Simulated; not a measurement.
# Ga2Pt: a trial structure relaxed, part 2 of 3

Where does Ga2Pt go from the start given, rutile type (P4_2/mnm, No. 136)?

DFT PBE, scalar-relativistic, plane waves, PAW. The steps go on from the part before.

## (3) A loose first relaxation

input.yaml

```yaml
crystal:
  lattice:
    - [5.4899650933, 0.0, 0.0]
    - [0.0, 5.4899650933, 0.0]
    - [0.0, 0.0, 3.5360920138]
  atoms:
    - { symbol: Ga, position: [0.306, 0.306, 0.0] }
    - { symbol: Ga, position: [0.194, 0.806, 0.5] }
    - { symbol: Ga, position: [0.694, 0.694, 0.0] }
    - { symbol: Ga, position: [0.806, 0.194, 0.5] }
    - { symbol: Pt, position: [0.0, 0.0, 0.0] }
    - { symbol: Pt, position: [0.5, 0.5, 0.5] }
basis:
  ecutwfc: 420
kpoints:
  mp_grid: { grid: [4, 4, 6] }
hamiltonian:
  xc: pbe
scf:
  occupations: { method: gaussian, width: 0.1 }
  lower_state_search: "off"
output:
  forces: true
  stress: true
  eigenvalues: true
relax:
  adjacent_minimum: "off"
  f_tol: 0.04
  max_steps: 70
  cell: { stress_tol: 0.4 }
```

Run with:

```sh
$ dft run input.yaml --threads 1 --pin off --max-ram 2560MiB --backend cpu --events-out ev --progress --plain --runs-dir out
```

The log of the run:

```text
Warning: RAYON_NUM_THREADS=1 ignored (pool sized by the plan → 1); use --threads N
Engine: dft, aarch64-unknown-linux-gnu
Pseudopotentials: kind: paw
Pseudopotential: Ga, paw, valence charge 13, recommended cutoff 420 eV (normal), Ga.paw
Pseudopotential: Pt, paw, valence charge 18, recommended cutoff 420 eV (normal), Pt.paw
Functional definition: PBE
  parameter kappa = 0.804
  parameter beta = 0.06672455060314922
  exchange = pbe_x(kappa = kappa, mu = beta*pi^2/3)
  correlation = pbe_c(beta = beta)
Crystal: 6 atoms, lattice volume = 106.577 Å³
Basis set: ecut = 420 eV, 2063 PW (Γ), exchange–correlation on 80×80×48 points (8 copies of the dense FFT grid, shifted against one another)
Bands: 53, of which v1, the nominal top of the filled ones, is band 44 counted from 1 (43 counted from 0)
Symmetry: 16 space group operations
Space group: P42/mnm (ITA 136), of the structure as read, at distance tolerance 4.7e-5 Å
k-points: 24 of 96
Non-local potential: Ga, projectors of the file, l = 0: 2, l = 1: 2, l = 2: 3, l = 3: 1
Non-local potential: Pt, projectors of the file, l = 0: 3, l = 1: 2, l = 2: 2, l = 3: 1
PAW form: soft (Blöchl's): semilocal exchange-correlation on the pseudo side does not see the compensation charge
PAW one-centre angular grid: Ga, 590 points (default); XC on 64 Gauss nodes
PAW one-centre angular grid: Pt, 590 points (default); XC on 64 Gauss nodes
Initial density: superposition of atomic densities (neutral atoms: chi_scale 0, normalization atom), corrected by the library's trained network
Initial wavefunctions: pseudopotential atomic-orbital guess
Functional: x = pbe(κ = 0.804, μ = 0.2195149727645171), c = pbe(β = 0.06672455060314922)
SCF iter   1: F=—  HF=-40178.718471 eV  |F-HF|=—  |Δ(HF+E_count)|=         —  Δρ=3.52e-3  dr2=5.50e-3  ethr=1.77e-3  ⟨swp⟩=5.7  Hψ=4331  notcnv=0  defer=10
preconditioner: auto → LDOS  [metal: Δε(μ)=0.095 eV  Ē_g=14.451 eV  σ=0.100 eV  W_gap=0.46  n_scr=38 (ndim 8)  ℏωp=30.5 eV  f_vac=0.016  D(μ)=1.75/eV (n_scr^D=8)  β→1.0]
SCF iter   2: F=—  HF=-40178.719329 eV  |F-HF|=—  |Δ(HF+E_count)|=   8.58e-4  Δρ=1.23e-3  dr2=1.18e-3  ethr=6.25e-6  ⟨swp⟩=2.0  Hψ=2513  notcnv=0  defer=16
SCF iter   3: F=—  HF=-40178.718925 eV  |F-HF|=—  |Δ(HF+E_count)|=   4.04e-4  Δρ=5.86e-4  dr2=2.16e-4  ethr=1.34e-6  ⟨swp⟩=2.0  Hψ=2227  notcnv=0  defer=16
SCF iter   4: F=—  HF=-40178.718722 eV  |F-HF|=—  |Δ(HF+E_count)|=   2.02e-4  Δρ=1.62e-4  dr2=2.86e-5  ethr=2.45e-7  ⟨swp⟩=2.0  Hψ=2036  notcnv=0  defer=16
SCF iter   5: F=—  HF=-40178.718691 eV  |F-HF|=—  |Δ(HF+E_count)|=   3.16e-5  Δρ=4.05e-5  dr2=1.44e-6  ethr=3.24e-8  ⟨swp⟩=2.6  Hψ=2265  notcnv=0  defer=16
SCF iter   6: F=—  HF=-40178.718691 eV  |F-HF|=—  |Δ(HF+E_count)|=   1.87e-7  Δρ=1.41e-5  dr2=1.60e-7  ethr=1.64e-9  ⟨swp⟩=2.0  Hψ=2083  notcnv=0  defer=16
SCF iter   7: F=-40178.718691 eV  HF=-40178.718691 eV  |F-HF|=8.63e-9  |Δ(HF+E_count)|=   6.72e-8  Δρ=3.43e-6  dr2=5.58e-9  ethr=1.14e-10  ⟨swp⟩=8.5  Hψ=5136  notcnv=0
SCF 1 converged in 7 iterations: F = -40178.718691 eV  dr2 = 5.58e-9
relax step   1: F+E_penalty+E_count = -40178.71869106 eV  Δ(F+E_penalty+E_count) = +0.000e0 eV  max|allowed force component| = 1.178e0 eV/Å  Δτ_max = 0.0000 Å  P = +28.836 GPa  Ω = 106.577 Å³  (7 SCF iters, dr2 threshold 1.00e-7 eV, accepted)
Crystal: 6 atoms, lattice volume = 122.537 Å³
Basis set: ecut = 420 eV, 2433 PW (Γ), exchange–correlation on 80×80×48 points (8 copies of the dense FFT grid, shifted against one another)
Initial density: handed on by an earlier stage of this run
Initial wavefunctions: those handed on with the density
iter 1 solved again at ethr=2.16e-4 eV; its pass at ethr=3.10e-3 eV (dr2=1.90e-1 eV) is discarded
SCF iter   1: F=—  HF=-40180.473296 eV  |F-HF|=—  |Δ(HF+E_count)|=         —  Δρ=1.14e-2  dr2=1.93e-1  ethr=2.16e-4  ⟨swp⟩=2.0  Hψ=7447  notcnv=0
preconditioner: auto → LDOS  [metal: Δε(μ)=0.047 eV  Ē_g=13.663 eV  σ=0.100 eV  W_gap=0.26  n_scr=38 (ndim 8)  ℏωp=28.5 eV  f_vac=0.047  D(μ)=2.55/eV (n_scr^D=10)  β→1.0]
SCF iter   2: F=—  HF=-40180.478506 eV  |F-HF|=—  |Δ(HF+E_count)|=   5.21e-3  Δρ=1.09e-2  dr2=1.92e-1  ethr=2.16e-4  ⟨swp⟩=2.8  Hψ=2585  notcnv=0
SCF iter   3: F=—  HF=-40180.441118 eV  |F-HF|=—  |Δ(HF+E_count)|=   3.74e-2  Δρ=1.57e-3  dr2=4.27e-3  ethr=2.16e-4  ⟨swp⟩=2.0  Hψ=1889  notcnv=0  defer=50
SCF iter   4: F=—  HF=-40180.440725 eV  |F-HF|=—  |Δ(HF+E_count)|=   3.93e-4  Δρ=3.20e-4  dr2=1.07e-4  ethr=4.86e-6  ⟨swp⟩=2.0  Hψ=2071  notcnv=0  defer=50
SCF iter   5: F=—  HF=-40180.440701 eV  |F-HF|=—  |Δ(HF+E_count)|=   2.42e-5  Δρ=1.75e-4  dr2=2.40e-5  ethr=1.21e-7  ⟨swp⟩=2.0  Hψ=2252  notcnv=0  defer=50
SCF iter   6: F=—  HF=-40180.440701 eV  |F-HF|=—  |Δ(HF+E_count)|=   6.82e-7  Δρ=4.36e-5  dr2=1.63e-6  ethr=2.73e-8  ⟨swp⟩=2.1  Hψ=2152  notcnv=0  defer=50
SCF iter   7: F=-40180.440702 eV  HF=-40180.440702 eV  |F-HF|=1.23e-7  |Δ(HF+E_count)|=   1.76e-6  Δρ=1.08e-5  dr2=1.11e-7  ethr=6.82e-10  ⟨swp⟩=10.3  Hψ=6727  notcnv=0
SCF 2 converged in 7 iterations: F = -40180.440702 eV  dr2 = 1.11e-7
relax step   2: F+E_penalty+E_count = -40180.44070240 eV  Δ(F+E_penalty+E_count) = -1.722e0 eV  max|allowed force component| = 2.976e-1 eV/Å  Δτ_max = 0.0382 Å  P = +5.840 GPa  Ω = 122.537 Å³  energy of the carried Pulay correction = -7.292e-3 eV  (7 SCF iters, dr2 threshold 6.00e-7 eV, accepted)
Crystal: 6 atoms, lattice volume = 127.657 Å³
Basis set: ecut = 420 eV, 2485 PW (Γ), exchange–correlation on 80×80×48 points (8 copies of the dense FFT grid, shifted against one another)
iter 1 solved again at ethr=3.29e-5 eV; its pass at ethr=3.10e-3 eV (dr2=2.90e-2 eV) is discarded
SCF iter   1: F=—  HF=-40180.643359 eV  |F-HF|=—  |Δ(HF+E_count)|=         —  Δρ=6.85e-3  dr2=2.91e-2  ethr=3.29e-5  ⟨swp⟩=2.0  Hψ=7066  notcnv=0
preconditioner: auto → LDOS  [metal: Δε(μ)=0.046 eV  Ē_g=13.465 eV  σ=0.100 eV  W_gap=0.25  n_scr=38 (ndim 8)  ℏωp=27.9 eV  f_vac=0.052  D(μ)=3.53/eV (n_scr^D=22)  β→1.0]
SCF iter   2: F=—  HF=-40180.642070 eV  |F-HF|=—  |Δ(HF+E_count)|=   1.29e-3  Δρ=2.25e-3  dr2=6.62e-3  ethr=3.29e-5  ⟨swp⟩=2.5  Hψ=2294  notcnv=0
SCF iter   3: F=—  HF=-40180.640848 eV  |F-HF|=—  |Δ(HF+E_count)|=   1.22e-3  Δρ=8.17e-4  dr2=1.04e-3  ethr=7.52e-6  ⟨swp⟩=2.0  Hψ=2287  notcnv=0
SCF iter   4: F=—  HF=-40180.640654 eV  |F-HF|=—  |Δ(HF+E_count)|=   1.94e-4  Δρ=1.55e-4  dr2=3.75e-5  ethr=1.18e-6  ⟨swp⟩=2.2  Hψ=1839  notcnv=0
SCF iter   5: F=—  HF=-40180.640611 eV  |F-HF|=—  |Δ(HF+E_count)|=   4.33e-5  Δρ=4.87e-5  dr2=3.27e-6  ethr=4.26e-8  ⟨swp⟩=2.3  Hψ=2337  notcnv=0
SCF iter   6: F=-40180.640610 eV  HF=-40180.640611 eV  |F-HF|=6.02e-7  |Δ(HF+E_count)|=   1.63e-7  Δρ=2.36e-5  dr2=4.67e-7  ethr=6.82e-10  ⟨swp⟩=7.5  Hψ=6626  notcnv=0
SCF 3 converged in 6 iterations: F = -40180.640610 eV  dr2 = 4.67e-7
relax step   3: F+E_penalty+E_count = -40180.64061024 eV  Δ(F+E_penalty+E_count) = -1.999e-1 eV  max|allowed force component| = 1.120e-1 eV/Å  Δτ_max = 0.0510 Å  P = +1.398 GPa  Ω = 127.657 Å³  energy of the carried Pulay correction = -9.423e-3 eV  (6 SCF iters, dr2 threshold 6.00e-7 eV, accepted)
[... 11 lines left out ...]
relax step   4: F+E_penalty+E_count = -40180.67463644 eV  Δ(F+E_penalty+E_count) = -3.403e-2 eV  max|allowed force component| = 1.135e-1 eV/Å  Δτ_max = 0.0700 Å  P = -1.093 GPa  Ω = 129.865 Å³  energy of the carried Pulay correction = -1.031e-2 eV  (6 SCF iters, dr2 threshold 6.00e-7 eV, accepted)
[... 11 lines left out ...]
relax step   5: F+E_penalty+E_count = -40180.69280192 eV  Δ(F+E_penalty+E_count) = -1.817e-2 eV  max|allowed force component| = 1.130e-2 eV/Å  Δτ_max = 0.0242 Å  P = +0.085 GPa  Ω = 128.653 Å³  energy of the carried Pulay correction = -9.827e-3 eV  (6 SCF iters, dr2 threshold 6.00e-7 eV, accepted)
[... 12 lines left out ...]
relax step   6: F+E_penalty+E_count = -40180.71671564 eV  Δ(F+E_penalty+E_count) = -2.391e-2 eV  max|allowed force component| = 1.285e-2 eV/Å  Δτ_max = 0.0000 Å  P = +0.416 GPa  Ω = 128.653 Å³  stress off target by 4.52e-1 GPa  SCF on the basis re-selected at this cell (its energy is not comparable with the rows above)  (7 SCF iters)
[... 10 lines left out ...]
relax step   7: F+E_penalty+E_count = -40180.71748234 eV  Δ(F+E_penalty+E_count) = -7.667e-4 eV  max|allowed force component| = 4.915e-4 eV/Å  Δτ_max = 0.0025 Å  P = +0.026 GPa  Ω = 129.204 Å³  energy of the carried Pulay correction = -1.959e-4 eV  (4 SCF iters, dr2 threshold 5.10e-7 eV, accepted)
iter 1 solved again at ethr=8.63e-8 eV; its pass at ethr=3.10e-3 eV (dr2=7.59e-5 eV) is discarded
SCF iter   1: F=—  HF=-40180.716948 eV  |F-HF|=—  |Δ(HF+E_count)|=         —  Δρ=2.05e-4  dr2=1.49e-6  ethr=8.63e-8  ⟨swp⟩=3.0  Hψ=7633  notcnv=0
preconditioner: auto → LDOS  [insulator: Δε(μ)=0.126 eV  Ē_g=13.416 eV  σ=0.100 eV  W_gap=0.51  n_scr=38 (ndim 8)  ℏωp=27.7 eV  f_vac=0.062  D(μ)=3.97/eV (n_scr^D=38)  ε∞_Penn≈5.3  β→1.0]
SCF iter   2: F=—  HF=-40180.717674 eV  |F-HF|=—  |Δ(HF+E_count)|=   7.26e-4  Δρ=1.15e-5  dr2=2.00e-7  ethr=1.69e-9  ⟨swp⟩=2.0  Hψ=1776  notcnv=0
SCF iter   3: F=—  HF=-40180.717674 eV  |F-HF|=—  |Δ(HF+E_count)|=   5.65e-9  Δρ=8.78e-6  dr2=1.12e-7  ethr=2.28e-10  ⟨swp⟩=2.0  Hψ=2282  notcnv=0
SCF iter   4: F=—  HF=-40180.717674 eV  |F-HF|=—  |Δ(HF+E_count)|=   2.76e-8  Δρ=3.07e-6  dr2=1.50e-8  ethr=1.27e-10  ⟨swp⟩=2.0  Hψ=2011  notcnv=0
SCF iter   5: F=-40180.717674 eV  HF=-40180.717674 eV  |F-HF|=1.76e-9  |Δ(HF+E_count)|=   5.08e-9  Δρ=1.24e-6  dr2=1.28e-9  ethr=4.36e-12  ⟨swp⟩=4.7  Hψ=4712  notcnv=0
SCF 8 converged in 5 iterations: F = -40180.717674 eV  dr2 = 1.28e-9
relax step   8: F+E_penalty+E_count = -40180.71767375 eV  Δ(F+E_penalty+E_count) = -1.914e-4 eV  max|allowed force component| = 4.908e-4 eV/Å  Δτ_max = 0.0000 Å  P = +0.024 GPa  Ω = 129.204 Å³  stress off target by 3.02e-2 GPa  SCF on the basis re-selected at this cell (its energy is not comparable with the rows above)  (5 SCF iters)
basis re-selected at this cell: Δ(F+E_penalty+E_count) = -1.914e-4 eV, ΔP = -0.002 GPa vs the last step (what re-selecting the basis moved, of the pressure what is left beyond the Pulay correction that the steps carried, after the strain that the cell walked since its last selection, with what the two solves' SCF thresholds leave and, on support functions, any second-order correction that the steps lacked; it is no measure of the basis error at this ecutwfc). This SCF's stress stands 3.02e-2 GPa from its target on what of the cell is left free (relax.cell.stress_tol is 4.00e-1 GPa) and its largest allowed force component is 4.91e-4 eV/Å (relax.f_tol is 4.00e-2 eV/Å): within both
SCF converged after 5 iterations
Free energy (F): -40180.717674 eV
Harris-Foulkes:  -40180.717674 eV  (|F-HF|=1.76e-9)
Internal energy: -40180.697803 eV  (E = F + TS)
E sigma→0 (E₀):  -40180.707739 eV
Entropy (-TS):   -0.019870 eV (-3.312 meV/atom)
Fermi energy:    10.188514 eV
--- Per-component energies (eV) ---
  E_band       = -835.263662
  E_kinetic    = 1735.171511
  E_local      = -12989.123652  (includes V_loc(G=0)·N_el)
  E_nonlocal   = 2089.668660
  E_hartree    = 5687.977738
  E_xc         = -800.583605
  E_vxc        = -837.591676  (∫ρ·V_xc dr)
  E_paw        = -26855.241527  (= ΣΔE_a)
  E_vpaw       = -2209.348451  (= ΣTr[D̂ρ^β])
  E_aug_tail   = -0.000070  (compensation charges beyond the density's cutoff)
  E_ewald      = -9048.566858
  E_smearing   = -0.019870  (= −TS)
  E_closure    = -0.000000  (closes the sum)
  Σ components = -40180.717674   (vs F -40180.717674, Δ=0.00e0)
--- Forces (eV/Å), atoms counted from 1 ---
  atom   1  Ga    -0.00049085    -0.00049085     0.00000000
  atom   2  Ga     0.00049085    -0.00049085     0.00000000
  atom   3  Ga     0.00049085     0.00049085     0.00000000
  atom   4  Ga    -0.00049085     0.00049085     0.00000000
  atom   5  Pt     0.00000000     0.00000000     0.00000000
  atom   6  Pt     0.00000000     0.00000000     0.00000000
  max |Σ_I F_I| component: 3.16e-29 eV/Å
--- Stress (GPa, compression-positive) ---
        0.030156       0.000000       0.000000
        0.000000       0.030156       0.000000
        0.000000       0.000000       0.011304
  P = ⅓ Tr σ = 0.0239 GPa (0.239 kbar)
--- Band table (eV; the first three rows and the last of 24) ---
  k-point 0: bands = ["-88.2615", "-88.2614", "-42.5431", "-42.5431", "-42.5248", "-42.5248", "-42.4149", "-42.4148", "-4.4821", "-4.4668", "-4.4316", "-4.4316", "-4.4180", "-4.4069", "-4.4039", "-4.4039", "-4.3976", "-4.3739", "-4.3730", "-4.3730", "-4.3492", "-4.3389", "-4.3379", "-4.3379", "-4.3171", "-4.3131", "-4.3131", "-4.2791", "0.7076", "3.5437", "4.4911", "4.4911", "4.8920", "5.6571", "5.6759", "6.8144", "6.8144", "7.0448", "7.1199", "7.1899", "7.5899", "7.5899", "9.6900", "9.6900", "10.5954", "12.0163", "13.1299", "13.6595", "16.1547", "16.1547", "17.0423", "17.2879", "18.1854"]
  k-point 1: bands = ["-88.2614", "-88.2614", "-42.5428", "-42.5428", "-42.5244", "-42.5244", "-42.4190", "-42.4189", "-4.4742", "-4.4563", "-4.4297", "-4.4297", "-4.4217", "-4.4024", "-4.4024", "-4.3988", "-4.3812", "-4.3733", "-4.3733", "-4.3632", "-4.3589", "-4.3466", "-4.3371", "-4.3371", "-4.3209", "-4.3016", "-4.3013", "-4.3013", "1.0810", "3.9491", "4.4403", "4.4403", "5.1348", "5.8689", "5.8925", "6.6375", "6.6375", "6.9965", "7.0597", "7.2014", "7.5916", "7.5916", "10.3082", "10.3082", "10.6934", "10.7450", "12.8378", "13.7717", "15.0202", "15.1120", "15.1120", "15.8951", "16.7498"]
  k-point 2: bands = ["-88.2612", "-88.2612", "-42.5423", "-42.5423", "-42.5237", "-42.5237", "-42.4272", "-42.4272", "-4.4568", "-4.4410", "-4.4261", "-4.4261", "-4.4254", "-4.4020", "-4.4020", "-4.3928", "-4.3791", "-4.3771", "-4.3771", "-4.3686", "-4.3490", "-4.3396", "-4.3339", "-4.3291", "-4.3291", "-4.3236", "-4.2778", "-4.2778", "2.1519", "4.2698", "4.2698", "4.5819", "6.0825", "6.2472", "6.3930", "6.4078", "6.4078", "6.4213", "7.1666", "7.2031", "8.0266", "8.0266", "8.9590", "10.9276", "10.9276", "11.0706", "11.5864", "13.0658", "13.4230", "13.4230", "13.6746", "14.5338", "15.4248"]
  k-point 23: bands = ["-88.2612", "-88.2612", "-42.5420", "-42.5420", "-42.5234", "-42.5234", "-42.4313", "-42.4313", "-4.4399", "-4.4399", "-4.4370", "-4.4370", "-4.4339", "-4.4339", "-4.4067", "-4.4067", "-4.4005", "-4.4005", "-4.3852", "-4.3852", "-4.3294", "-4.3294", "-4.3037", "-4.3037", "-4.2953", "-4.2953", "-4.2642", "-4.2642", "3.9837", "3.9837", "4.3183", "4.3183", "5.8484", "5.8484", "6.0412", "6.0412", "7.0705", "7.0705", "7.2011", "7.2011", "8.3628", "8.3628", "8.6768", "8.6768", "9.4216", "9.4216", "14.3764", "14.3764", "14.7319", "14.7319", "15.6582", "15.6582", "15.7980"]
--- Relaxed structure (6 steps of the walk, 6 accepted, 2 SCFs on fresh bases) ---
  F+E_penalty+E_count = -40180.71767375 eV   max|allowed force component| = 4.908e-4 eV/Å   (the final SCF, on the basis selected at the relaxed cell)
  cell:  # Å, volume = 129.2038 Å³
    - [6.087871961275085, -1.449558846866793e-33, 0.0]
    - [-1.449558846866793e-33, 6.087871961275085, 0.0]
    - [0.0, 0.0, 3.486135467223014]
  atoms:
    - { symbol: Ga, position: [0.288297741665252, 0.288297741665252, 0.0] }
    - { symbol: Ga, position: [0.21170225833474804, 0.7882977416652521, 0.49999999999999994] }
    - { symbol: Ga, position: [0.7117022583347481, 0.7117022583347481, 0.0] }
    - { symbol: Ga, position: [0.7882977416652521, 0.21170225833474804, 0.49999999999999994] }
    - { symbol: Pt, position: [-3.1598078430295746e-19, -3.159807843029603e-19, 0.0] }
    - { symbol: Pt, position: [0.5, 0.5, 0.49999999999999994] }
```

Wall time 65 s (1 thread of Arm Neoverse V2, shared host); peak memory 0.46 GiB.

The steps of the relaxation:

```csv
step,E - E(step 1) (eV/cell),largest force component (eV/Å),pressure (GPa),volume (Å³)
1,0.0000,1.1779,28.84,106.58
2,-1.7220,0.2976,5.84,122.54
3,-1.9219,0.1120,1.40,127.66
4,-1.9559,0.1135,-1.09,129.87
5,-1.9741,0.0113,0.09,128.65
6,-1.9980,0.0129,0.42,128.65
7,-1.9988,0.0005,0.03,129.20
8,-1.9990,0.0005,0.02,129.20
```

Step 1 is the start. Steps 6, 8 each repeat the geometry before them on a plane-wave basis chosen anew, so the energy can jump there without any move.

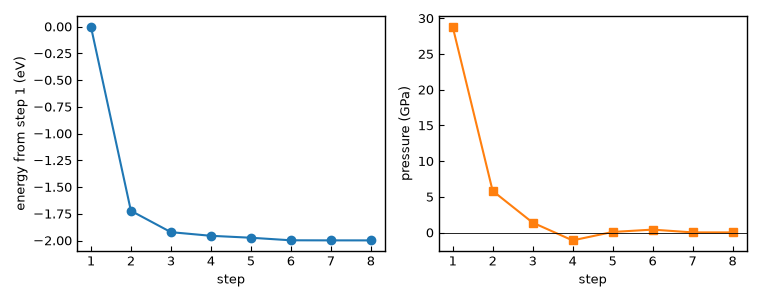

Energy and pressure along the relaxation.

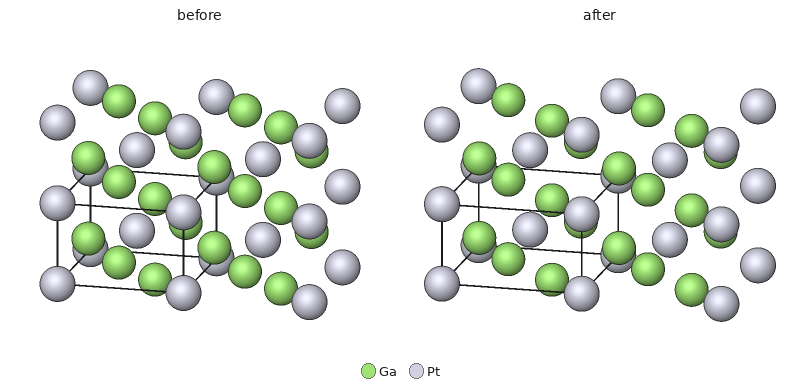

Before and after, at one scale.

|  | before | after | change |
| --- | --- | --- | --- |
| a (Å) | 5.490 | 6.088 | +10.9 % |
| b (Å) | 5.490 | 6.088 | +10.9 % |
| c (Å) | 3.536 | 3.486 | -1.4 % |
| volume (Å³/atom) | 17.76 | 21.53 | +21.2 % |
| shortest distance (Å) | 2.323 | 2.482 | +6.9 % |
| space group (0.01 Å) | P4_2/mnm | P4_2/mnm | same |

Forces and stress were held to the start's 16 operations: a distortion of lower symmetry was not tested.

[end of part 2 of 3]
